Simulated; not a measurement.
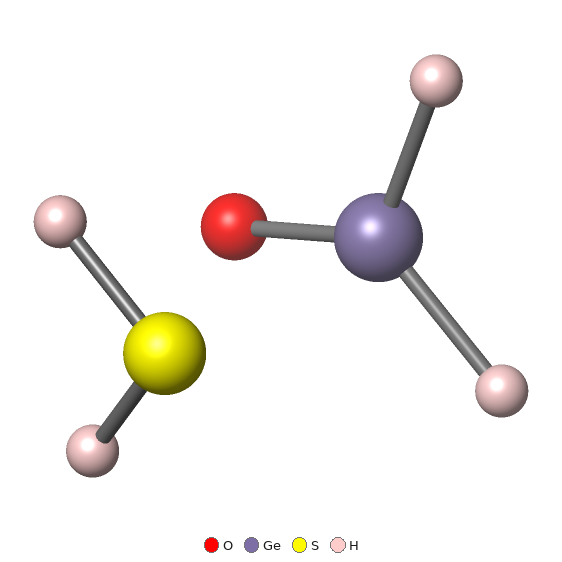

The computed structure is the end point of a PBE-D4/def2-SVP optimisation. No frequency run is at hand to confirm it as a minimum. Method: RKS PBE-D4/def2-SVP.

Give the dipole moment at this level.

3.68 D.

Estimate the dispersion correction.

−13.1 kJ/mol.

The run behind this (7 atoms in its input) took 16 s of wall time on 2 threads of Arm Neoverse V1. The host was shared with other jobs. The program was a development build.
